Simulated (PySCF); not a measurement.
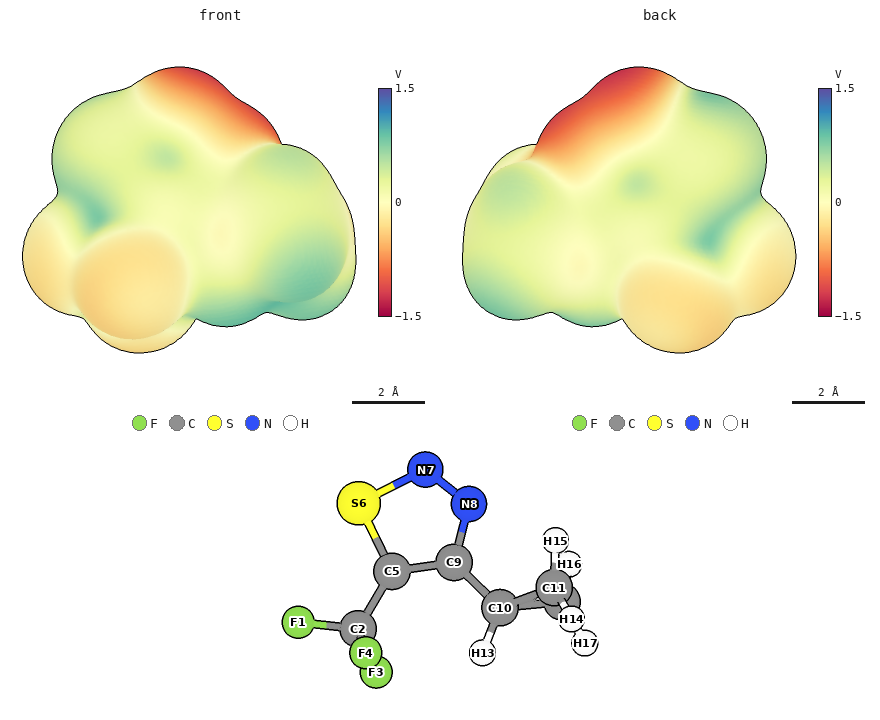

The picture shows: C6H5F3N2S (SMILES FC(F)(F)c1snnc1C1CC1). The electrostatic potential painted on the density surface at 0.001 e/bohr³, seen from the front and from behind; red is negative and blue positive. The bare structure is drawn below in the same view.

Geometry: GFN2-xTB.

Method: PBE0/pcSseg-1, SCF density, gas phase, non-relativistic (PySCF 2.14.0).

The calculation's input:

```
{"job": {"kind": "nmr", "xc": "PBE0", "basis": "pcSseg-1"}, "charge": 0, "multiplicity": 1}
F      3.628245    -0.230441    -0.799253
C      2.344988    -0.557579    -0.607520
F      2.334479    -1.568709     0.281875
F      1.904433    -1.083919    -1.765896
C      1.520160     0.589666    -0.162101
S      2.133014     2.171584     0.098993
N      0.637372     2.701552     0.530946
N     -0.254245     1.819515     0.496106
C      0.159632     0.594797     0.113854
C     -0.766334    -0.529554     0.022688
C     -2.188602    -0.247366    -0.400872
C     -1.903311    -0.601643     1.014430
H     -0.317510    -1.458548    -0.301411
H     -2.667143    -0.973078    -1.039589
H     -2.434656     0.779298    -0.621364
H     -1.957452     0.185002     1.750298
H     -2.180067    -1.578547     1.378907
```

Run with:

```sh
OMP_NUM_THREADS=1 python probes_run.py task.json out
```

Which sites attract a positive test charge, and which a negative one?

A positive charge is drawn to the negative regions and a negative charge to the positive ones. The most negative region (about −1.2 V) lies over N7, the most positive (about +0.9 V) over C10, C11, C12 and H13. N7 is a likely acceptor of a hydrogen bond.

The PBE0/pcSseg-1 NMR shielding run behind this (17 atoms in its input) took 3 min of wall time on one thread (processor not recorded).
